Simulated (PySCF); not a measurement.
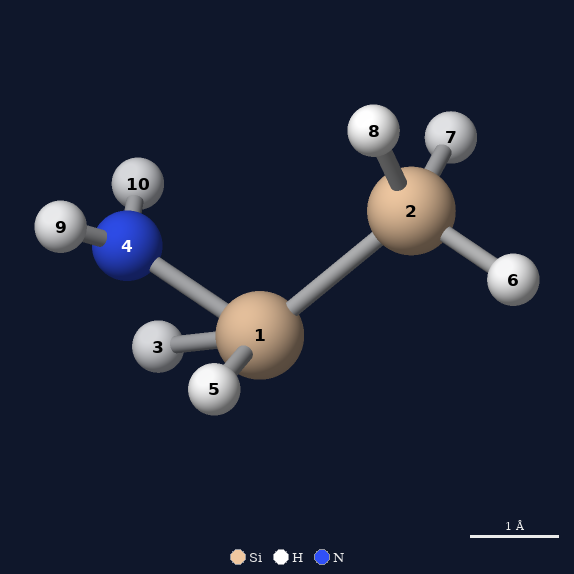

Orthographic view with a scale bar. The computed structure is the end point of a PBE0-D4/def2-TZVP saddle-point search.

Write Cartesian coordinates in Å in the frame of the picture: x to the right, y up, z towards the viewer, origin at the mean of the atomic positions.

```xyz
10
H7NSi2
Si  -0.13  -0.99  -0.18
Si   1.61   0.43   0.50
H   -1.29  -1.12  -1.30
N   -1.65   0.03  -0.65
H   -0.65  -1.61   1.07
H    2.78  -0.36   0.98
H    2.07   1.27  -0.64
H    1.18   1.35   1.60
H   -2.41   0.25  -0.02
H   -1.52   0.74  -1.36
```

Run time: a run of the calculation behind this (10 atoms in its input) took 1.8 min of wall time on 4 threads of Arm Neoverse V1. The host was shared with other jobs, which can slow a run.
